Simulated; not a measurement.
## Ti2CN (random rock-salt alloy of TiC and TiN): energy less the lowest against volume, fitted and tested on a withheld row

System: Ti2CN (random rock-salt alloy of TiC and TiN), 32 Ti, 16 N and 16 C in the cell. Rock-salt TiC, 2 x 2 x 2 conventional cells, 16 of 32 C sites given to N at random (x = 0.500), lattice by Vegard's rule (a = 4.285 A); displaced by a Gaussian of 0.02 A. From the study “Random rock-salt alloy of TiC and TiN: a scan of the volume by script”.

Method: Kohn-Sham DFT, LDA, PAW set soft_1, plane waves. With the ions carried along unrelaxed the modulus tends to lie above the relaxed one.

The atoms were relaxed once at the start and then carried along with the cell. A modulus read from these rows is that of clamped ions, which lies above the relaxed one where the sites aren't fixed by symmetry.

The table, with one value held back:

| volume (Å³/atom) | energy less the lowest (meV/atom) |
| --- | --- |
| 8.9496 | ? |
| 9.2447 | 0.0 |
| 9.5397 | 0.4 |
| 9.8347 | 16.8 |
| 10.13 | 46.9 |
| 10.425 | 88.6 |
| 10.72 | 140.1 |

Q: Fit the rows given and predict the energy less the lowest at volume = 8.9496 Å³/atom.

**Law.** Energy against volume follows the Birch–Murnaghan form, which is a polynomial in the Eulerian strain: third order, a cubic in t = (V/9.8347)^(−2/3) − 1. In symbols, E = c0 + c1 t + c2 t² + c3 t³, with energy less the lowest in meV/atom.

**Fit.** Least squares on 6 rows gives c0 = 16.811, c1 = -1180.83, c2 = 18490.5 and c3 = 1761.42.

| volume (Å³/atom) | t | computed | fit | computed − fit |
| --- | --- | --- | --- | --- |
| 9.2447 | 0.042107 | 0.0 | 0.00 | 0.00 |
| 9.5397 | 0.020511 | 0.4 | 0.39 | 0.01 |
| 9.8347 | 0 | 16.8 | 16.81 | -0.01 |
| 10.13 | -0.01953 | 46.9 | 46.91 | -0.01 |
| 10.425 | -0.038115 | 88.6 | 88.58 | 0.02 |
| 10.72 | -0.055843 | 140.1 | 140.11 | -0.01 |

The slope vanishes at t = 0.03179, so the minimum lies at V = 9.8347 × (1 + t)^(−3/2) = 9.384 Å³/atom. There B = V d²E/dV² = (4/9)(1 + t)² (d²E/dt²) / V = 301 GPa.

Shape and fractional positions are held, so this modulus can lie above that of a cell free to relax.

**Prediction.** At volume = 8.9496 Å³/atom, t = 0.064891, so the law predicts 18.53 meV/atom. The computed value is 18.4 meV/atom, 0.13 below the prediction. The row lies beyond the fitted rows, so this is an extrapolation. The miss is 11 times the rms residual of the fit, 0.01.

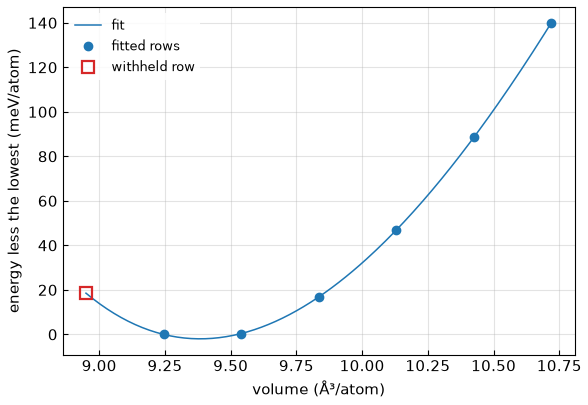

The rows, the fitted law and the withheld row.

Measured cost of this study's runs, whether or not they are used above (single point, LDA, Ti2CN, 64 atoms, k-mesh 2×2×2, cutoff 420 eV): 7 runs, 66 to 81 s each, on 4 threads of Arm Neoverse V1, shared host.

[Hosts, paths, dates, database ids (printed as entryN), source tags and the programs' standing remarks are cut or masked in the printed files.]

[Scripts of this kind were picked in part by their result: those with far moves, changed bonds, near-zero gaps or large misses at database cells are mostly left out.]
